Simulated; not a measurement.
# The atoms of amorphous germanium

Amorphous germanium at 5.23 g/cm³. 61 atoms were held at 3500 K as a melt, then quenched to 300 K at 6 K/ps, with Tersoff's potential (1989), then annealed at 1300 K for 20 ps; the structure is a snapshot at 300 K. The density was set from the start. The frame is the periodic cell.

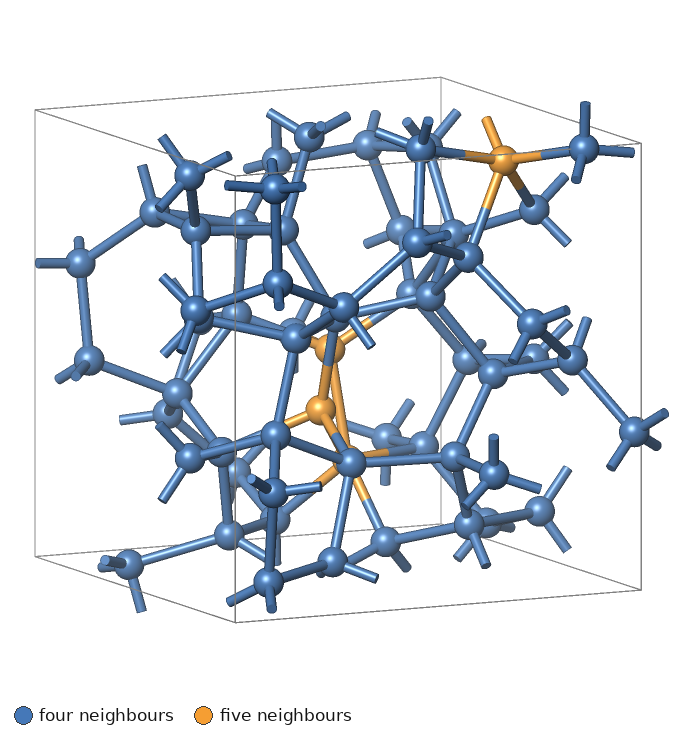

93 % of the atoms have four neighbours and 7 % five. Sticks that end in the air lead to the next copy of the cell.

Values given without a source come from calculations.

Run time: 31 s on 4 threads of Arm Neoverse V2, shared host (SCF, PBE, Ge, 61 atoms, k-mesh 1×1×1, cutoff 420 eV).
